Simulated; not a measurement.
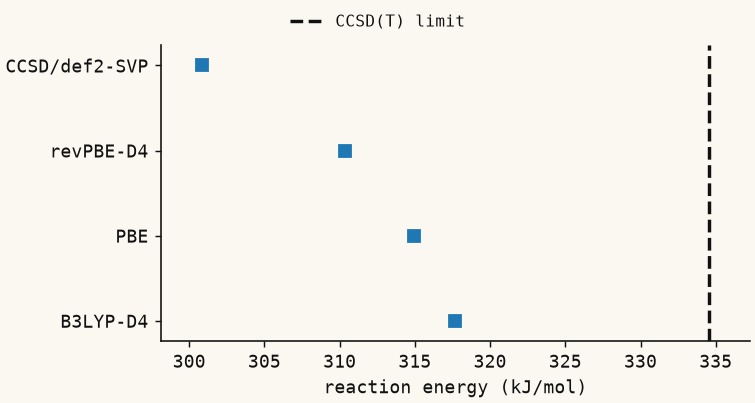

Electronic reaction energy of Si₂H₆ ([SiH3][SiH3]) → 2 SiH₃ ([SiH3]) [doublet] (SMILES in brackets) at several levels (functionals in def2-TZVPP unless a basis is named), isolated molecules at PBE0-D4 triple-zeta geometries, minima by their frequencies, no zero-point or thermal terms. The line is frozen-core CCSD(T) at the basis limit (MP2 extrapolated from triple and quadruple zeta, plus CCSD(T) less MP2 in a smaller set). No dispersion term is added to PBE. The distance of CCSD/def2-SVP to the limit includes basis error. The limit lies 12.5 kJ/mol from CCSD(T)/def2-TZVPP, so the line itself is uncertain by a part of that.

### What range do the values span, the line included?

From 300.8 kJ/mol (CCSD/def2-SVP) to 334.6 kJ/mol (CCSD(T) limit).

### Give the values.

| level | kJ/mol | less CCSD(T) limit |
| --- | --- | --- |
| CCSD/def2-SVP | 300.8 | −33.7 |
| revPBE-D4 | 310.4 | −24.2 |
| PBE | 315.0 | −19.6 |
| B3LYP-D4 | 317.7 | −16.9 |
| CCSD(T) limit | 334.6 | 0.0 |
